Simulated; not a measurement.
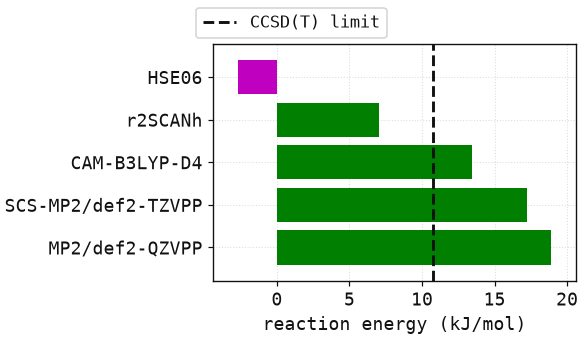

Electronic reaction energy of C₂H₅ClF₂Si (FC[SiH](F)CCl) + AlH₃ ([AlH3]) → CH₅AlF₂Si (FC[SiH](F)[AlH2]) + CH₃Cl (CCl) (SMILES in brackets) at several levels (functionals in def2-TZVPP unless a basis is named), isolated molecules at PBE0-D4 triple-zeta geometries, minima by their frequencies, no zero-point or thermal terms. The line is frozen-core CCSD(T) at the basis limit (MP2 extrapolated from triple and quadruple zeta, plus CCSD(T) less MP2 in a smaller set). No dispersion term is added to HSE06 and r2SCANh. The distance of SCS-MP2/def2-TZVPP and MP2/def2-QZVPP to the limit includes basis error.

> Which level comes closest to the line (CCSD(T) limit), and which misses most?

Closest CAM-B3LYP-D4 (13.5 kJ/mol), against 10.8 kJ/mol; farthest HSE06 (−2.7 kJ/mol).

> What do zero-point energy and temperature add?

Zero-point change 10.0 kJ/mol; at 298.15 K and 1 bar the CCSD(T) limit plus thermal terms gives an enthalpy of reaction of 21.2 and a free energy of 13.4 kJ/mol (harmonic PBE0-D4 modes, ideal gas).

Known limits of this run: one conformer of each flexible molecule.
